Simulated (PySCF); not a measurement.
## Electronic structure of C4H3FN2 (SMILES Fc1ncccn1) in real space

Input file:

```
{"job": {"kind": "nmr", "xc": "KT2", "basis": "pcSseg-1", "pop": false}, "charge": 0, "multiplicity": 1}
F      2.798303    -0.065841     0.028567
C      1.473737    -0.033555     0.010568
N      0.870884    -1.194712    -0.118153
C     -0.452016    -1.160308    -0.135262
C     -1.157596     0.029908    -0.024388
C     -0.398508     1.184748     0.105746
N      0.924528     1.155538     0.123510
H     -0.943679    -2.117865    -0.241197
H     -2.233807     0.055883    -0.038559
H     -0.846316     2.164822     0.199057
```

Run with:

```sh
OMP_NUM_THREADS=1 python ens_run.py task.json out
```

Geometry: GFN2-xTB.

Method: PySCF, KT2/pcSseg-1, SCF density, gas phase, non-relativistic.

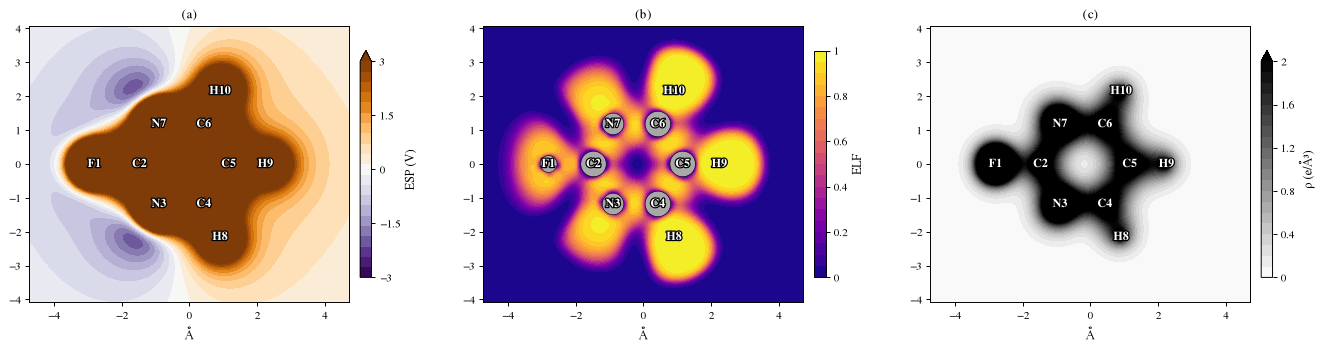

Figure 1. (a) electrostatic potential; (b) electron localisation function; (c) electron density on the molecular plane. Grey discs cover the atomic cores in the ELF map.

Q: Describe what can be read from this map.

A:
- The section cuts through F, C, N and H sites.
- C–N (1.31 Å): ρ is about 2.6 e/Å³ halfway; the ELF peaks at about 0.90 between the atoms; a covalent bond.
- C–F (1.33 Å): ρ at the midpoint is about 2.4 e/Å³, with its minimum of 1.9 e/Å³ about 0.5 Å from C; the ELF peaks at about 0.85 between the atoms (a polar covalent bond).
- C–C (1.39 Å): ρ is about 2.1 e/Å³ halfway; the ELF peaks at about 0.95 between the atoms: localised, covalent bonding.
- C–H (1.08 Å): ρ at the midpoint is about 2.1 e/Å³; the ELF climbs to about 1 towards the hydrogen, as it does in any bond to H: an ordinary covalent bond to hydrogen.
- The ELF also peaks beside N3, F1 and N7, away from the bonds: lone-pair regions.
- In this plane, outside the dense part of the molecule, the potential is most negative (−2.0 V) near N3 and N7.

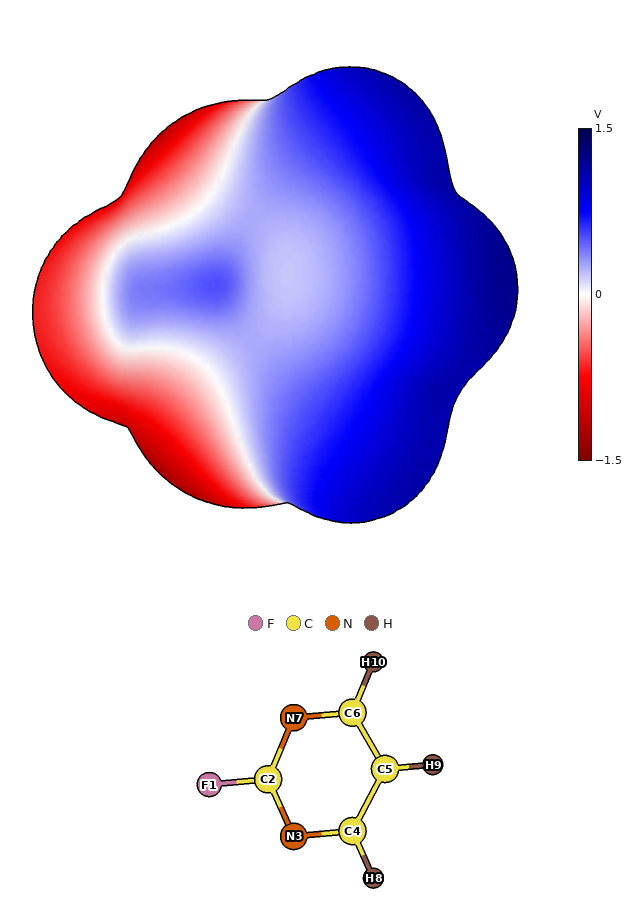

Figure 2. The electrostatic potential painted on the density surface at 0.001 e/bohr³, seen at a tilt; the colour scale runs from red (negative) to blue (positive). The bare structure is drawn below in the same view.

Q: Which sites attract a positive test charge, and which a negative one?

A: A positive charge is drawn to the negative regions and a negative charge to the positive ones. The most negative region (about −1.3 V) lies over N3 and N7, the most positive (about +1.2 V) over H9.

Q: What dipole moment does the calculation give?

A: Its dipole moment is 3.65 D.

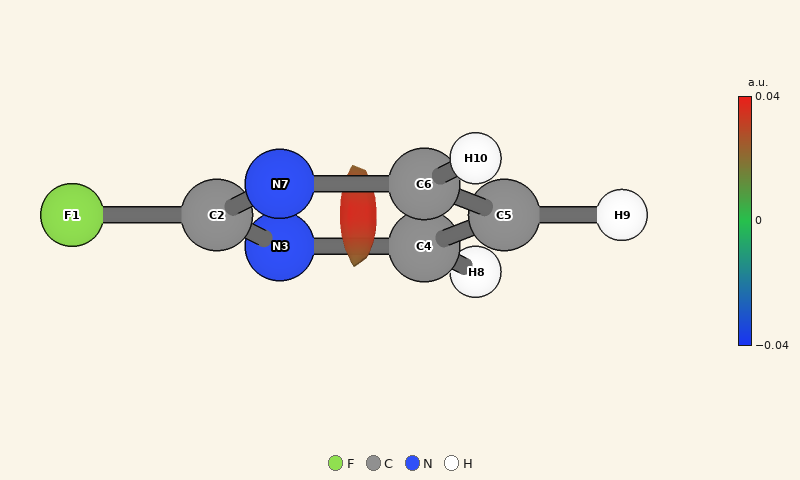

Figure 3. Non-covalent interaction (NCI) plot: the surface where the reduced density gradient is 0.5, for densities under 0.05 a.u., coloured by sign(λ₂)ρ; seen from one side.

Q: What holds or crowds the atoms apart from the covalent bonds?

A: Inside the ring or cage of C2, N3, C4, C5, C6 and N7: steric crowding (red).

Timing: the KT2/pcSseg-1 NMR shielding run behind this (10 atoms in its input) took 18 s (wall time) on one thread of Arm Neoverse V1, with a peak memory of 0.56 GiB. The host was shared with other jobs, which can slow a run.
